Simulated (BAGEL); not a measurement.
# C4H2N (3-cyano propargyl radical) at UHF/6-31G(d) (density fitting with cc-pvqz-jkfit, spherical functions)

What is the energy change on altering one bond length of C4H2N (3-cyano propargyl radical) at UHF/6-31G* (density fitting with cc-pvqz-jkfit, spherical functions)? 

The calculation is run with BAGEL 1.2.2.

2 further runs of the same task are left out: 2 set aside as unsound or not needed.

### Step 1. The system as given

C4H2N has 7 atoms, charge 0, and is taken as a doublet. SMILES: `[CH2]C#CC#N`. The coordinates come from a PBE0-D4/def2-TZVP relaxation.

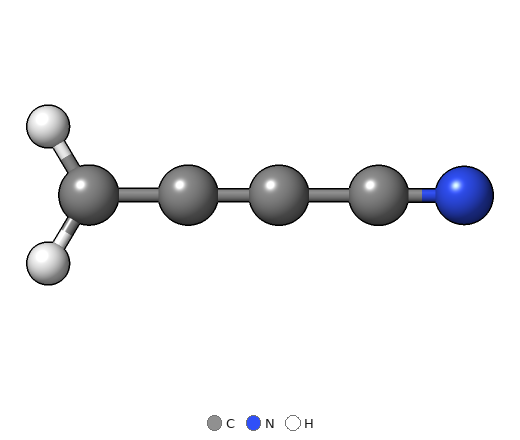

Viewed from a chosen angle; carbon grey, nitrogen blue, hydrogen white.

### Step 2. The energy at UHF/6-31G(d) (density fitting with cc-pvqz-jkfit, spherical functions)

input.json

```json
{ "bagel": [

{
  "title": "molecule",
  "basis": "6-31gs.json",
  "df_basis": "cc-pvqz-jkfit",
  "angstrom": true,
  "geometry": [
    { "atom": "C", "xyz": [   -0.701580,    1.011680,    1.160530 ] },
    { "atom": "C", "xyz": [   -0.142800,    0.206020,    0.236250 ] },
    { "atom": "C", "xyz": [    0.367910,   -0.530380,   -0.608550 ] },
    { "atom": "C", "xyz": [    0.928280,   -1.338610,   -1.535550 ] },
    { "atom": "N", "xyz": [    1.409810,   -2.033040,   -2.332040 ] },
    { "atom": "H", "xyz": [   -1.626620,    0.732290,    1.650610 ] },
    { "atom": "H", "xyz": [   -0.235000,    1.952040,    1.428770 ] }
  ]
},
{ "title": "uhf", "nopen": 1 },
{ "title": "print", "file": "orbitals.molden", "orbitals": true }

]}
```

The basis set 6-31G* is read from a file made from the Basis Set Exchange's data (not shown).

On the command line:

```bash
$ BAGEL_NUM_THREADS=1 BAGEL input.json > input.out
```

Log:

```text
* using 1 threads per process

  ===============================================================
  ===============================================================

  *** Geometry ***

  { "atom" : "C", "xyz" : [     -1.325794,      1.911798,      2.193084 ] },
  { "atom" : "C", "xyz" : [     -0.269853,      0.389321,      0.446448 ] },
  { "atom" : "C", "xyz" : [      0.695249,     -1.002273,     -1.149993 ] },
  { "atom" : "C", "xyz" : [      1.754195,     -2.529606,     -2.901769 ] },
  { "atom" : "N", "xyz" : [      2.664155,     -3.841889,     -4.406917 ] },
  { "atom" : "H", "xyz" : [     -3.073866,      1.383828,      3.119201 ] },
  { "atom" : "H", "xyz" : [     -0.444086,      3.688821,      2.699984 ] },

  Number of auxiliary basis functions:      632

  Since a DF basis is specified, we compute 2- and 3-index integrals:
    o Being stored without compression. Storage requirement is 0.028 GB

  Number of basis functions:       74
  Number of electrons      :       33

    * METHOD: MOLECULE                             0.38

  *** Open-shell HF ***

  === Nuclear Repulsion ===
   115.3657425521

      * DIIS with orbital gradients will be used.

  === UHF iteration (6-31gs.json) ===
      0       -206.75766642          0.04052322           0.12
      1       -206.84615105          0.03782109           0.12
      2       -206.86535508          0.03536404           0.12
      3       -206.97636260          0.00239298           0.12
      4       -206.98003715          0.00133414           0.12
      5       -206.98164782          0.00033570           0.12
      6       -206.98298892          0.00021730           0.12
      7       -206.98405080          0.00019630           0.12
      8       -206.98505131          0.00018748           0.12
      9       -206.98584500          0.00017739           0.12
     10       -206.98799040          0.00015159           0.12
     11       -206.98887344          0.00013992           0.12
     12       -206.98931750          0.00013024           0.12
     13       -206.99034980          0.00010451           0.12
     14       -206.99110068          0.00008394           0.12
     15       -206.99168556          0.00009088           0.12
     16       -206.99178438          0.00010010           0.12
     17       -206.99178176          0.00009086           0.12
     18       -206.99178830          0.00005010           0.12
     19       -206.99183210          0.00004053           0.12
     20       -206.99182602          0.00001070           0.12
     21       -206.99182657          0.00001056           0.12
     22       -206.99183261          0.00000736           0.12
     23       -206.99183359          0.00000494           0.12
     24       -206.99183459          0.00000311           0.12
     25       -206.99183509          0.00000143           0.12
     26       -206.99183517          0.00000058           0.12
     27       -206.99183518          0.00000037           0.12
     28       -206.99183519          0.00000015           0.12
     29       -206.99183519          0.00000009           0.12
     30       -206.99183519          0.00000005           0.12
     31       -206.99183519          0.00000003           0.12
     32       -206.99183519          0.00000002           0.12
     33       -206.99183519          0.00000001           0.12
     34       -206.99183519          0.00000001           0.12
    * SCF iteration converged.

    * S^2 (UHF) is 1.3969

    * Permanent dipole moment:
           (    0.718439,    -1.036013,    -1.188390) a.u.

    * METHOD: UHF                                  4.35

    * METHOD: PRINT                                0.01

  ===============================================================
```

It took 5.1 s on 1 thread of Arm Neoverse V1, shared host; peak memory 0.12 GiB.

### Step 3. The distorted shape at the same level

calc.json

```json
{ "bagel" : [

{
  "title" : "molecule",
  "basis" : "6-31gs.json",
  "df_basis" : "cc-pvqz-jkfit",
  "angstrom" : true,
  "geometry" : [
    { "atom" : "C", "xyz" : [   -0.424092,    1.095490,    1.013519 ] },
    { "atom" : "C", "xyz" : [    0.134688,    0.289830,    0.089239 ] },
    { "atom" : "C", "xyz" : [    0.645398,   -0.446570,   -0.755561 ] },
    { "atom" : "C", "xyz" : [    1.205768,   -1.254800,   -1.682561 ] },
    { "atom" : "N", "xyz" : [    1.687298,   -1.949230,   -2.479051 ] },
    { "atom" : "H", "xyz" : [   -1.626620,    0.732290,    1.650610 ] },
    { "atom" : "H", "xyz" : [    0.042488,    2.035850,    1.281759 ] }
  ]
},
{ "title" : "uhf", "nopen" : 1 },
{ "title" : "print", "file" : "orbitals.molden", "orbitals" : true }

]}
```

The basis set 6-31G* is read from a file made from the Basis Set Exchange's data (not shown).

On the command line:

```bash
$ BAGEL_NUM_THREADS=1 BAGEL calc.json > calc.out
```

Log:

```text
* using 1 threads per process

  ===============================================================
  ===============================================================

  *** Geometry ***

  { "atom" : "C", "xyz" : [     -0.801418,      2.070176,      1.915273 ] },
  { "atom" : "C", "xyz" : [      0.254523,      0.547699,      0.168637 ] },
  { "atom" : "C", "xyz" : [      1.219625,     -0.843895,     -1.427803 ] },
  { "atom" : "C", "xyz" : [      2.278571,     -2.371228,     -3.179579 ] },
  { "atom" : "N", "xyz" : [      3.188531,     -3.683511,     -4.684727 ] },
  { "atom" : "H", "xyz" : [     -3.073866,      1.383828,      3.119201 ] },
  { "atom" : "H", "xyz" : [      0.080291,      3.847199,      2.422173 ] },

  Number of auxiliary basis functions:      632

  Since a DF basis is specified, we compute 2- and 3-index integrals:
    o Being stored without compression. Storage requirement is 0.028 GB

  Number of basis functions:       74
  Number of electrons      :       33

    * METHOD: MOLECULE                             0.38

  *** Open-shell HF ***

  === Nuclear Repulsion ===
   114.3534516933

      * DIIS with orbital gradients will be used.

  === UHF iteration (6-31gs.json) ===
      0       -206.69921481          0.04055438           0.12
      1       -206.79662895          0.03771371           0.12
      2       -206.81924316          0.03490247           0.12
      3       -206.92982796          0.00256430           0.12
      4       -206.93390423          0.00148332           0.12
      5       -206.93576829          0.00037829           0.12
      6       -206.93730885          0.00024046           0.12
      7       -206.93852157          0.00021014           0.12
      8       -206.93981124          0.00019492           0.12
      9       -206.94079038          0.00018379           0.12
     10       -206.94314183          0.00015973           0.12
     11       -206.94401994          0.00015112           0.12
     12       -206.94433643          0.00014168           0.12
     13       -206.94581869          0.00013209           0.12
     14       -206.94656778          0.00009128           0.12
     15       -206.94725224          0.00010035           0.12
     16       -206.94750716          0.00009174           0.12
     17       -206.94748130          0.00005606           0.12
     18       -206.94749360          0.00004890           0.12
     19       -206.94754845          0.00002252           0.12
     20       -206.94755646          0.00000801           0.12
     21       -206.94755845          0.00000396           0.12
     22       -206.94755887          0.00000239           0.12
     23       -206.94755894          0.00000127           0.12
     24       -206.94755896          0.00000075           0.12
     25       -206.94755897          0.00000045           0.12
     26       -206.94755898          0.00000025           0.12
     27       -206.94755898          0.00000011           0.12
     28       -206.94755898          0.00000006           0.12
     29       -206.94755898          0.00000004           0.12
     30       -206.94755898          0.00000002           0.12
     31       -206.94755898          0.00000001           0.12
     32       -206.94755898          0.00000001           0.12
    * SCF iteration converged.

    * S^2 (UHF) is 1.4638

    * Permanent dipole moment:
           (    0.661719,    -1.017672,    -1.135472) a.u.

    * METHOD: UHF                                  4.06

    * METHOD: PRINT                                0.01

  ===============================================================
```

Wall time 4.8 s (1 thread of Arm Neoverse V1, shared host); peak memory 0.12 GiB.

### Step 4. Results

Level: UHF/6-31G* (density fitting with cc-pvqz-jkfit, spherical functions).

| quantity | value |
| --- | --- |
| first shape: total energy | -206.99184 Eh |
| first shape: dipole moment | 4.40 D |
| first shape: ⟨S²⟩ | 1.397 |
| distorted shape: total energy | -206.94756 Eh |
| distorted shape: dipole moment | 4.22 D |
| distorted shape: ⟨S²⟩ | 1.464 |
| energy change with the C1–H6 bond stretched from 1.083 to 1.409 Å | 1.205 eV |

In words: With the C1–H6 bond stretched from 1.083 to 1.409 Å the energy rises by 1.20 eV (116 kJ/mol). The first shape isn't relaxed at this level, so the change isn't measured from a minimum. ⟨S²⟩ (first shape) is 1.40 where a pure doublet has 0.75: the reference is spin-contaminated. ⟨S²⟩ (distorted shape) is 1.46 where a pure doublet has 0.75: the reference is spin-contaminated.
